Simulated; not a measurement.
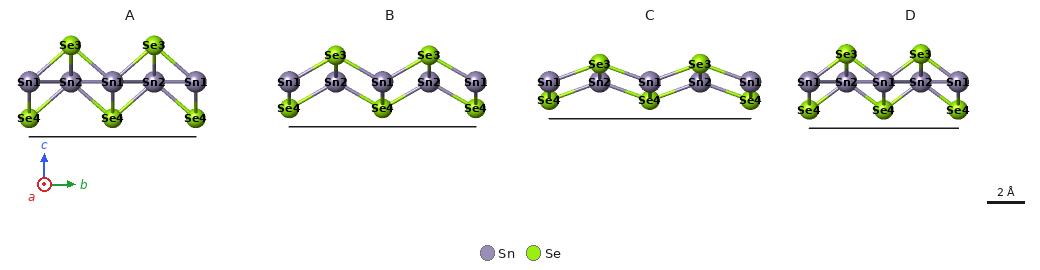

4 geometries from one relaxation of a slab of composition SnSe (coarse preliminary run), in shuffled order. Style: ball-and-stick. Shown: the 2 × 2 repeat of the cell, outlined in the plane, without the vacuum, along the a axis.

All numbers below come from an electronic-structure code, DFT PBE+D3(BJ), scalar-relativistic, plane waves, PAW. Set-up: plane-wave cutoff 420 eV; k-point mesh 6 × 6 × 1; occupations gaussian; smearing width 0.1 eV; no spin polarisation; cell and atoms relaxed; force threshold 0.05 eV/Å; at most 80 steps.

Q: Order the frames from highest to lowest energy.

A: D, A, B, C. They are steps 0, 4, 7, 16, at +6.361 eV per cell of the calculation, +1.039 eV per cell of the calculation, +0.410 eV per cell of the calculation relative to the last. The largest moves, 0.52 Å, are those of Se3 and Se4. Se3 goes along the normal (−c). Sn stays in place. In the plane the drawn cell goes a 8.066 → 10.907 Å (+35.2 %), b 8.066 → 10.907 Å (+35.2 %). Some distances before and after: Sn1–Sn2 2.852 → 3.856 Å, Sn1–Se3 2.520 → 2.901 Å. Among the angles between lasting bonds that change: Se3–Sn1–Se3 106.3° → 140.1°, Sn1–Se3–Sn1 106.3° → 140.1°, Se3–Sn1–Se4 111.1° → 96.7°. Over 14 accepted moves (16 points after the start) the energy falls by 6.361 eV per cell of the calculation. The largest force component goes from 5.4 to 0.0081 eV/Å. At 2 points the geometry stayed and the basis and grid were re-selected for the new cell (energy shift of 0.194 eV per cell of the calculation at most each time).

Cost: a run of the PBE+D3(BJ) cell relaxation behind this (4 atoms in its input) needed 58 s on 2 threads of AMD EPYC 9R45 (Zen 5), with a peak memory of 1.2 GiB. The command was `dft run input.yaml --threads 2 --pin off --max-ram 5120MiB --backend cpu --events-out ev --progress --plain --runs-dir out`. The host was shared, and the program was a development build.
